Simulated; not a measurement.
## Run report: C₂H₅N, molecular dynamics (part 1 of 4)

The run: molecular dynamics of C₂H₅N. Method and program: RKS PBE-D4/def2-TZVP.

It belongs to a series of runs on one base structure; here: dynamics from the highest image of the converged band. Figures and captions count atoms from 1; the log counts them from 0 in places.

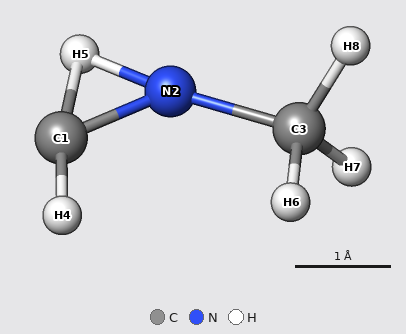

Fig. 1: The starting structure (ball-and-stick view, seen at a tilt; atoms are numbered from 1 in the order of the input). Bond lengths as drawn: C–H 1.10 to 1.34 Å, C–N 1.31 to 1.47 Å and H–N 1.19 Å.

### Results in brief

```json
{"quantity": "outcome", "value": "finished"}
{"quantity": "mean temperature over the second half", "value": "2075 K"}
{"quantity": "trajectory", "value": "200 steps, 100 fs"}
{"quantity": "ensemble", "value": "nve"}
{"quantity": "temperature in the input", "value": "100.0 K"}
{"quantity": "time step", "value": "0.5 fs"}
{"quantity": "potential energy (last step)", "value": "−3640.3036 eV"}
{"quantity": "mean-field energy (last step)", "value": "−3640.2117 eV"}
{"quantity": "largest force (length of the vector) (last step)", "value": "5.212 eV/Å"}
{"quantity": "hardware", "value": "2 threads of AMD EPYC (Zen 3), 16 GiB of memory available, shared host"}
{"quantity": "wall time", "value": "2.6 min (CPU time 5 min)"}
{"quantity": "peak memory", "value": "0.18 GiB"}
```

So short a trajectory is not equilibrated.

### Input file
```yaml
crystal:
  periodic: [false, false, false]
  atoms:
    - { symbol: C, position_ang: [-1.101197, 0.777232, -0.763827] }
    - { symbol: "N", position_ang: [0.137907, 0.433503, -0.504579] }
    - { symbol: C, position_ang: [0.63401, -0.488199, 0.526607] }
    - { symbol: H, position_ang: [-1.917944, 0.343496, -0.124142] }
    - { symbol: H, position_ang: [-0.014789, 1.090789, -1.484852] }
    - { symbol: H, position_ang: [-0.228869, -0.831382, 1.126136] }
    - { symbol: H, position_ang: [1.127739, -1.34901, 0.054685] }
    - { symbol: H, position_ang: [1.363154, 0.023561, 1.16997] }
basis:
  gaussian: { orbitals: def2-TZVP }
hamiltonian:
  xc: pbe
  dispersion: d4
md:
  timestep: 0.5
  n_steps: 200
  ensemble: nve
  temperature: 100.0
  initial_velocities: maxwell_boltzmann
  seed: 11982
```

Launch command:
```bash
dft run input.yaml --threads 2 --pin off --max-ram 3072MiB --backend cpu --events-out ev --progress --plain --runs-dir out
```

### Output
```
Engine: dft, x86_64-unknown-linux-gnu
Functional definition: PBE
  parameter kappa = 0.804
  parameter beta = 0.06672455060314922
  exchange = pbe_x(kappa = kappa, mu = beta*pi^2/3)
  correlation = pbe_c(beta = beta)
735 factors; their error is unknown
mean field evaluation 1: about -3629.0267 eV, gradient 6.2e1 eV
mean field evaluation 2: about -3606.9919 eV, gradient 1.1e2 eV
mean field evaluation 4: about -3637.7823 eV, gradient 7.8e0 eV
mean field evaluation 8: about -3637.9284 eV, gradient 1.5e-1 eV
mean field evaluation 16: about -3637.9040 eV, gradient 5.8e-4 eV
mean field -3637.90396218 eV, -133.6905047504 hartree, gradient 3.9e-5 eV, S^2 0.000000; 0 other end points of the search recorded, 0 dependent functions left out
the calculation of the forces begins
reference -3637.90399789 eV, -133.6905060627 hartree; 12, 12 occupied and 111, 111 virtual orbitals, 735 factors
md step     0: t =     0.00 fs  T =   100.0 K  F+E_penalty+E_count = -3637.99658982 eV  E_kin = 0.077556 eV  conserved = -3637.91903382 eV  (29 SCF iters)
these checks for a lower state are left out or cut short: starts, cluster_reference, orbital_swaps, neighbouring_geometries, increment
735 factors; their error is unknown
mean field -3637.90118446 eV, -133.6904026711 hartree, gradient 2.1e-5 eV, S^2 0.000000; 0 other end points of the search recorded, 0 dependent functions left out
the calculation of the forces begins
reference -3637.90122022 eV, -133.6904039851 hartree; 12, 12 occupied and 111, 111 virtual orbitals, 735 factors
md step     1: t =     0.50 fs  T =    96.5 K  F+E_penalty+E_count = -3637.99378535 eV  E_kin = 0.074804 eV  conserved = -3637.91898166 eV  (31 SCF iters)
[... from here on the SCF iterations and repeated set-up lines of each step are left out, up to the last step ...]
md step     2: t =     1.00 fs  T =    87.0 K  F+E_penalty+E_count = -3637.98634227 eV  E_kin = 0.067480 eV  conserved = -3637.91886268 eV  (32 SCF iters)
md step     3: t =     1.50 fs  T =    74.0 K  F+E_penalty+E_count = -3637.97610105 eV  E_kin = 0.057390 eV  conserved = -3637.91871057 eV  (32 SCF iters)
md step     4: t =     2.00 fs  T =    60.4 K  F+E_penalty+E_count = -3637.96543788 eV  E_kin = 0.046874 eV  conserved = -3637.91856393 eV  (31 SCF iters)
md step     5: t =     2.50 fs  T =    49.3 K  F+E_penalty+E_count = -3637.95665513 eV  E_kin = 0.038198 eV  conserved = -3637.91845701 eV  (32 SCF iters)
md step     6: t =     3.00 fs  T =    42.6 K  F+E_penalty+E_count = -3637.95143793 eV  E_kin = 0.033026 eV  conserved = -3637.91841205 eV  (32 SCF iters)
md step     7: t =     3.50 fs  T =    41.3 K  F+E_penalty+E_count = -3637.95050040 eV  E_kin = 0.032066 eV  conserved = -3637.91843435 eV  (32 SCF iters)
md step     8: t =     4.00 fs  T =    45.1 K  F+E_penalty+E_count = -3637.95349980 eV  E_kin = 0.034988 eV  conserved = -3637.91851146 eV  (32 SCF iters)
md step     9: t =     4.50 fs  T =    52.4 K  F+E_penalty+E_count = -3637.95923297 eV  E_kin = 0.040617 eV  conserved = -3637.91861625 eV  (32 SCF iters)
md step    10: t =     5.00 fs  T =    61.1 K  F+E_penalty+E_count = -3637.96606625 eV  E_kin = 0.047353 eV  conserved = -3637.91871302 eV  (32 SCF iters)
md step    11: t =     5.50 fs  T =    69.3 K  F+E_penalty+E_count = -3637.97250338 eV  E_kin = 0.053739 eV  conserved = -3637.91876467 eV  (32 SCF iters)
md step    12: t =     6.00 fs  T =    76.1 K  F+E_penalty+E_count = -3637.97777231 eV  E_kin = 0.059032 eV  conserved = -3637.91874074 eV  (32 SCF iters)
md step    13: t =     6.50 fs  T =    82.1 K  F+E_penalty+E_count = -3637.98230116 eV  E_kin = 0.063676 eV  conserved = -3637.91862548 eV  (33 SCF iters)
md step    14: t =     7.00 fs  T =    89.7 K  F+E_penalty+E_count = -3637.98795722 eV  E_kin = 0.069533 eV  conserved = -3637.91842373 eV  (33 SCF iters)
md step    15: t =     7.50 fs  T =   102.9 K  F+E_penalty+E_count = -3637.99796329 eV  E_kin = 0.079803 eV  conserved = -3637.91816061 eV  (33 SCF iters)
md step    16: t =     8.00 fs  T =   127.2 K  F+E_penalty+E_count = -3638.01650763 eV  E_kin = 0.098637 eV  conserved = -3637.91787102 eV  (33 SCF iters)
md step    17: t =     8.50 fs  T =   168.4 K  F+E_penalty+E_count = -3638.04821517 eV  E_kin = 0.130634 eV  conserved = -3637.91758145 eV  (32 SCF iters)
md step    18: t =     9.00 fs  T =   232.7 K  F+E_penalty+E_count = -3638.09776046 eV  E_kin = 0.180466 eV  conserved = -3637.91729432 eV  (51 SCF iters)
md step    19: t =     9.50 fs  T =   326.1 K  F+E_penalty+E_count = -3638.16986139 eV  E_kin = 0.252874 eV  conserved = -3637.91698750 eV  (31 SCF iters)
md step    20: t =    10.00 fs  T =   455.2 K  F+E_penalty+E_count = -3638.26966250 eV  E_kin = 0.353026 eV  conserved = -3637.91663699 eV  (31 SCF iters)
md step    21: t =    10.50 fs  T =   627.8 K  F+E_penalty+E_count = -3638.40318431 eV  E_kin = 0.486923 eV  conserved = -3637.91626138 eV  (32 SCF iters, 3 dispersion substeps)
md step    22: t =    11.00 fs  T =   852.7 K  F+E_penalty+E_count = -3638.57723853 eV  E_kin = 0.661283 eV  conserved = -3637.91595536 eV  (32 SCF iters, 3 dispersion substeps)
md step    23: t =    11.50 fs  T =  1137.5 K  F+E_penalty+E_count = -3638.79811011 eV  E_kin = 0.882193 eV  conserved = -3637.91591700 eV  (32 SCF iters, 3 dispersion substeps)
md step    24: t =    12.00 fs  T =  1485.7 K  F+E_penalty+E_count = -3639.06860612 eV  E_kin = 1.152214 eV  conserved = -3637.91639259 eV  (31 SCF iters, 3 dispersion substeps)
md step    25: t =    12.50 fs  T =  1891.8 K  F+E_penalty+E_count = -3639.38473222 eV  E_kin = 1.467183 eV  conserved = -3637.91754913 eV  (31 SCF iters, 3 dispersion substeps)
md step    26: t =    13.00 fs  T =  2338.9 K  F+E_penalty+E_count = -3639.73337612 eV  E_kin = 1.813994 eV  conserved = -3637.91938226 eV  (31 SCF iters, 3 dispersion substeps)
md step    27: t =    13.50 fs  T =  2798.0 K  F+E_penalty+E_count = -3640.09168436 eV  E_kin = 2.169982 eV  conserved = -3637.92170253 eV  (30 SCF iters, 3 dispersion substeps)
md step    28: t =    14.00 fs  T =  3230.1 K  F+E_penalty+E_count = -3640.42931313 eV  E_kin = 2.505106 eV  conserved = -3637.92420737 eV  (31 SCF iters, 3 dispersion substeps)
md step    29: t =    14.50 fs  T =  3592.8 K  F+E_penalty+E_count = -3640.71293521 eV  E_kin = 2.786449 eV  conserved = -3637.92648659 eV  (32 SCF iters, 3 dispersion substeps)
md step    30: t =    15.00 fs  T =  3848.0 K  F+E_penalty+E_count = -3640.91239351 eV  E_kin = 2.984340 eV  conserved = -3637.92805349 eV  (31 SCF iters, 3 dispersion substeps)
md step    31: t =    15.50 fs  T =  3969.9 K  F+E_penalty+E_count = -3641.00743737 eV  E_kin = 3.078881 eV  conserved = -3637.92855652 eV  (31 SCF iters, 3 dispersion substeps)
md step    32: t =    16.00 fs  T =  3951.0 K  F+E_penalty+E_count = -3640.99221934 eV  E_kin = 3.064237 eV  conserved = -3637.92798274 eV  (31 SCF iters, 3 dispersion substeps)
md step    33: t =    16.50 fs  T =  3801.9 K  F+E_penalty+E_count = -3640.87521817 eV  E_kin = 2.948591 eV  conserved = -3637.92662766 eV  (30 SCF iters, 3 dispersion substeps)
md step    34: t =    17.00 fs  T =  3546.2 K  F+E_penalty+E_count = -3640.67520362 eV  E_kin = 2.750308 eV  conserved = -3637.92489556 eV  (32 SCF iters, 3 dispersion substeps)
md step    35: t =    17.50 fs  T =  3214.2 K  F+E_penalty+E_count = -3640.41592577 eV  E_kin = 2.492808 eV  conserved = -3637.92311793 eV  (31 SCF iters, 3 dispersion substeps)
md step    36: t =    18.00 fs  T =  2837.2 K  F+E_penalty+E_count = -3640.12188032 eV  E_kin = 2.200383 eV  conserved = -3637.92149715 eV  (31 SCF iters, 3 dispersion substeps)
md step    37: t =    18.50 fs  T =  2443.7 K  F+E_penalty+E_count = -3639.81541231 eV  E_kin = 1.895269 eV  conserved = -3637.92014302 eV  (31 SCF iters, 3 dispersion substeps)
md step    38: t =    19.00 fs  T =  2056.9 K  F+E_penalty+E_count = -3639.51431434 eV  E_kin = 1.595266 eV  conserved = -3637.91904798 eV  (32 SCF iters, 3 dispersion substeps)
md step    39: t =    19.50 fs  T =  1695.0 K  F+E_penalty+E_count = -3639.23275587 eV  E_kin = 1.314546 eV  conserved = -3637.91821023 eV  (32 SCF iters, 3 dispersion substeps)
md step    40: t =    20.00 fs  T =  1372.9 K  F+E_penalty+E_count = -3638.98240743 eV  E_kin = 1.064754 eV  conserved = -3637.91765344 eV  (32 SCF iters, 3 dispersion substeps)
md step    41: t =    20.50 fs  T =  1101.0 K  F+E_penalty+E_count = -3638.77120711 eV  E_kin = 0.853871 eV  conserved = -3637.91733658 eV  (31 SCF iters, 3 dispersion substeps)
md step    42: t =    21.00 fs  T =   885.0 K  F+E_penalty+E_count = -3638.60355697 eV  E_kin = 0.686364 eV  conserved = -3637.91719306 eV  (33 SCF iters, 3 dispersion substeps)
md step    43: t =    21.50 fs  T =   727.5 K  F+E_penalty+E_count = -3638.48134719 eV  E_kin = 0.564199 eV  conserved = -3637.91714775 eV  (33 SCF iters, 3 dispersion substeps)
md step    44: t =    22.00 fs  T =   629.2 K  F+E_penalty+E_count = -3638.40509533 eV  E_kin = 0.487970 eV  conserved = -3637.91712581 eV  (33 SCF iters, 3 dispersion substeps)
md step    45: t =    22.50 fs  T =   590.5 K  F+E_penalty+E_count = -3638.37505582 eV  E_kin = 0.457994 eV  conserved = -3637.91706136 eV  (33 SCF iters, 3 dispersion substeps)
md step    46: t =    23.00 fs  T =   612.8 K  F+E_penalty+E_count = -3638.39217449 eV  E_kin = 0.475263 eV  conserved = -3637.91691139 eV  (32 SCF iters, 3 dispersion substeps)
md step    47: t =    23.50 fs  T =   698.8 K  F+E_penalty+E_count = -3638.45864317 eV  E_kin = 0.541960 eV  conserved = -3637.91668340 eV  (32 SCF iters, 3 dispersion substeps)
md step    48: t =    24.00 fs  T =   852.4 K  F+E_penalty+E_count = -3638.57756401 eV  E_kin = 0.661089 eV  conserved = -3637.91647476 eV  (31 SCF iters, 3 dispersion substeps)
md step    49: t =    24.50 fs  T =  1077.2 K  F+E_penalty+E_count = -3638.75184454 eV  E_kin = 0.835405 eV  conserved = -3637.91644002 eV  (32 SCF iters, 3 dispersion substeps)
md step    50: t =    25.00 fs  T =  1375.3 K  F+E_penalty+E_count = -3638.98365611 eV  E_kin = 1.066627 eV  conserved = -3637.91702954 eV  (32 SCF iters, 3 dispersion substeps)
md step    51: t =    25.50 fs  T =  1736.8 K  F+E_penalty+E_count = -3639.26587054 eV  E_kin = 1.346970 eV  conserved = -3637.91890103 eV  (49 SCF iters, 3 dispersion substeps)
md step    52: t =    26.00 fs  T =  2126.6 K  F+E_penalty+E_count = -3639.57202821 eV  E_kin = 1.649292 eV  conserved = -3637.92273574 eV  (31 SCF iters, 3 dispersion substeps)
md step    53: t =    26.50 fs  T =  2476.4 K  F+E_penalty+E_count = -3639.84956097 eV  E_kin = 1.920560 eV  conserved = -3637.92900077 eV  (31 SCF iters, 3 dispersion substeps)
md step    54: t =    27.00 fs  T =  2681.9 K  F+E_penalty+E_count = -3640.01644019 eV  E_kin = 2.079980 eV  conserved = -3637.93646015 eV  (31 SCF iters, 3 dispersion substeps)
md step    55: t =    27.50 fs  T =  2638.8 K  F+E_penalty+E_count = -3639.98582796 eV  E_kin = 2.046520 eV  conserved = -3637.93930827 eV  (31 SCF iters, 3 dispersion substeps)
md step    56: t =    28.00 fs  T =  2354.6 K  F+E_penalty+E_count = -3639.75407529 eV  E_kin = 1.826121 eV  conserved = -3637.92795394 eV  (32 SCF iters, 3 dispersion substeps)
md step    57: t =    28.50 fs  T =  2077.5 K  F+E_penalty+E_count = -3639.51747657 eV  E_kin = 1.611195 eV  conserved = -3637.90628204 eV  (31 SCF iters, 3 dispersion substeps)
md step    58: t =    29.00 fs  T =  2163.6 K  F+E_penalty+E_count = -3639.58141659 eV  E_kin = 1.678008 eV  conserved = -3637.90340827 eV  (32 SCF iters, 3 dispersion substeps)
md step    59: t =    29.50 fs  T =  2653.2 K  F+E_penalty+E_count = -3639.98282338 eV  E_kin = 2.057681 eV  conserved = -3637.92514260 eV  (31 SCF iters, 3 dispersion substeps)
md step    60: t =    30.00 fs  T =  3200.7 K  F+E_penalty+E_count = -3640.42355232 eV  E_kin = 2.482362 eV  conserved = -3637.94118986 eV  (31 SCF iters, 3 dispersion substeps)
md step    61: t =    30.50 fs  T =  3494.0 K  F+E_penalty+E_count = -3640.65060165 eV  E_kin = 2.709842 eV  conserved = -3637.94075941 eV  (31 SCF iters, 3 dispersion substeps)
md step    62: t =    31.00 fs  T =  3479.3 K  F+E_penalty+E_count = -3640.63169842 eV  E_kin = 2.698416 eV  conserved = -3637.93328266 eV  (30 SCF iters, 3 dispersion substeps)
md step    63: t =    31.50 fs  T =  3253.8 K  F+E_penalty+E_count = -3640.44990150 eV  E_kin = 2.523504 eV  conserved = -3637.92639712 eV  (30 SCF iters, 3 dispersion substeps)
md step    64: t =    32.00 fs  T =  2929.1 K  F+E_penalty+E_count = -3640.19379337 eV  E_kin = 2.271688 eV  conserved = -3637.92210512 eV  (32 SCF iters, 3 dispersion substeps)
md step    65: t =    32.50 fs  T =  2581.5 K  F+E_penalty+E_count = -3639.92205899 eV  E_kin = 2.002139 eV  conserved = -3637.91991990 eV  (32 SCF iters, 3 dispersion substeps)
md step    66: t =    33.00 fs  T =  2251.6 K  F+E_penalty+E_count = -3639.66522642 eV  E_kin = 1.746258 eV  conserved = -3637.91896879 eV  (32 SCF iters, 3 dispersion substeps)
md step    67: t =    33.50 fs  T =  1953.8 K  F+E_penalty+E_count = -3639.43362518 eV  E_kin = 1.515310 eV  conserved = -3637.91831474 eV  (31 SCF iters, 3 dispersion substeps)
md step    68: t =    34.00 fs  T =  1700.8 K  F+E_penalty+E_count = -3639.23683268 eV  E_kin = 1.319089 eV  conserved = -3637.91774378 eV  (32 SCF iters, 3 dispersion substeps)
md step    69: t =    34.50 fs  T =  1504.4 K  F+E_penalty+E_count = -3639.08400293 eV  E_kin = 1.166778 eV  conserved = -3637.91722496 eV  (31 SCF iters, 3 dispersion substeps)
md step    70: t =    35.00 fs  T =  1374.1 K  F+E_penalty+E_count = -3638.98267884 eV  E_kin = 1.065696 eV  conserved = -3637.91698315 eV  (32 SCF iters, 3 dispersion substeps)
md step    71: t =    35.50 fs  T =  1313.7 K  F+E_penalty+E_count = -3638.93610751 eV  E_kin = 1.018880 eV  conserved = -3637.91722735 eV  (32 SCF iters, 3 dispersion substeps)
md step    72: t =    36.00 fs  T =  1318.5 K  F+E_penalty+E_count = -3638.94048562 eV  E_kin = 1.022598 eV  conserved = -3637.91788777 eV  (32 SCF iters, 3 dispersion substeps)
md step    73: t =    36.50 fs  T =  1376.3 K  F+E_penalty+E_count = -3638.98606498 eV  E_kin = 1.067436 eV  conserved = -3637.91862915 eV  (32 SCF iters, 3 dispersion substeps)
md step    74: t =    37.00 fs  T =  1473.6 K  F+E_penalty+E_count = -3639.06195546 eV  E_kin = 1.142844 eV  conserved = -3637.91911167 eV  (32 SCF iters, 3 dispersion substeps)
md step    75: t =    37.50 fs  T =  1601.1 K  F+E_penalty+E_count = -3639.16100811 eV  E_kin = 1.241787 eV  conserved = -3637.91922129 eV  (31 SCF iters, 3 dispersion substeps)
md step    76: t =    38.00 fs  T =  1756.3 K  F+E_penalty+E_count = -3639.28123817 eV  E_kin = 1.362101 eV  conserved = -3637.91913747 eV  (32 SCF iters, 3 dispersion substeps)
md step    77: t =    38.50 fs  T =  1939.2 K  F+E_penalty+E_count = -3639.42311408 eV  E_kin = 1.503941 eV  conserved = -3637.91917273 eV  (32 SCF iters, 3 dispersion substeps)
md step    78: t =    39.00 fs  T =  2152.4 K  F+E_penalty+E_count = -3639.58927049 eV  E_kin = 1.669300 eV  conserved = -3637.91997033 eV  (32 SCF iters, 3 dispersion substeps)
md step    79: t =    39.50 fs  T =  2383.3 K  F+E_penalty+E_count = -3639.77089312 eV  E_kin = 1.848368 eV  conserved = -3637.92252537 eV  (32 SCF iters, 3 dispersion substeps)
md step    80: t =    40.00 fs  T =  2584.8 K  F+E_penalty+E_count = -3639.93265877 eV  E_kin = 2.004704 eV  conserved = -3637.92795514 eV  (32 SCF iters, 3 dispersion substeps)
md step    81: t =    40.50 fs  T =  2665.0 K  F+E_penalty+E_count = -3640.00351575 eV  E_kin = 2.066860 eV  conserved = -3637.93665582 eV  (32 SCF iters, 3 dispersion substeps)
md step    82: t =    41.00 fs  T =  2494.2 K  F+E_penalty+E_count = -3639.87903150 eV  E_kin = 1.934386 eV  conserved = -3637.94464584 eV  (31 SCF iters, 3 dispersion substeps)
md step    83: t =    41.50 fs  T =  2003.3 K  F+E_penalty+E_count = -3639.49263516 eV  E_kin = 1.553676 eV  conserved = -3637.93895919 eV  (50 SCF iters, 3 dispersion substeps)
md step    84: t =    42.00 fs  T =  1399.0 K  F+E_penalty+E_count = -3638.99562200 eV  E_kin = 1.084987 eV  conserved = -3637.91063549 eV  (32 SCF iters, 3 dispersion substeps)
md step    85: t =    42.50 fs  T =  1193.9 K  F+E_penalty+E_count = -3638.81898375 eV  E_kin = 0.925919 eV  conserved = -3637.89306478 eV  (31 SCF iters, 3 dispersion substeps)
md step    86: t =    43.00 fs  T =  1650.5 K  F+E_penalty+E_count = -3639.19802954 eV  E_kin = 1.280030 eV  conserved = -3637.91799987 eV  (32 SCF iters, 3 dispersion substeps)
md step    87: t =    43.50 fs  T =  2381.7 K  F+E_penalty+E_count = -3639.79217244 eV  E_kin = 1.847128 eV  conserved = -3637.94504412 eV  (31 SCF iters, 3 dispersion substeps)
md step    88: t =    44.00 fs  T =  2875.8 K  F+E_penalty+E_count = -3640.17786908 eV  E_kin = 2.230339 eV  conserved = -3637.94752980 eV  (32 SCF iters, 3 dispersion substeps)
md step    89: t =    44.50 fs  T =  2980.5 K  F+E_penalty+E_count = -3640.24961973 eV  E_kin = 2.311518 eV  conserved = -3637.93810142 eV  (32 SCF iters, 3 dispersion substeps)
md step    90: t =    45.00 fs  T =  2799.5 K  F+E_penalty+E_count = -3640.10000433 eV  E_kin = 2.171180 eV  conserved = -3637.92882443 eV  (31 SCF iters, 3 dispersion substeps)
md step    91: t =    45.50 fs  T =  2481.1 K  F+E_penalty+E_count = -3639.84678532 eV  E_kin = 1.924247 eV  conserved = -3637.92253880 eV  (30 SCF iters, 3 dispersion substeps)
md step    92: t =    46.00 fs  T =  2138.7 K  F+E_penalty+E_count = -3639.57735715 eV  E_kin = 1.658679 eV  conserved = -3637.91867847 eV  (31 SCF iters, 3 dispersion substeps)
md step    93: t =    46.50 fs  T =  1844.9 K  F+E_penalty+E_count = -3639.34779103 eV  E_kin = 1.430848 eV  conserved = -3637.91694307 eV  (32 SCF iters, 3 dispersion substeps)
md step    94: t =    47.00 fs  T =  1629.1 K  F+E_penalty+E_count = -3639.18037166 eV  E_kin = 1.263435 eV  conserved = -3637.91693705 eV  (32 SCF iters, 3 dispersion substeps)
md step    95: t =    47.50 fs  T =  1489.6 K  F+E_penalty+E_count = -3639.07349743 eV  E_kin = 1.155277 eV  conserved = -3637.91822032 eV  (32 SCF iters, 3 dispersion substeps)
md step    96: t =    48.00 fs  T =  1403.6 K  F+E_penalty+E_count = -3639.00827889 eV  E_kin = 1.088556 eV  conserved = -3637.91972292 eV  (33 SCF iters, 3 dispersion substeps)
md step    97: t =    48.50 fs  T =  1342.6 K  F+E_penalty+E_count = -3638.96185444 eV  E_kin = 1.041269 eV  conserved = -3637.92058528 eV  (33 SCF iters, 3 dispersion substeps)
md step    98: t =    49.00 fs  T =  1289.1 K  F+E_penalty+E_count = -3638.92035365 eV  E_kin = 0.999762 eV  conserved = -3637.92059213 eV  (33 SCF iters, 3 dispersion substeps)
md step    99: t =    49.50 fs  T =  1241.2 K  F+E_penalty+E_count = -3638.88264016 eV  E_kin = 0.962651 eV  conserved = -3637.91998882 eV  (33 SCF iters, 3 dispersion substeps)
```
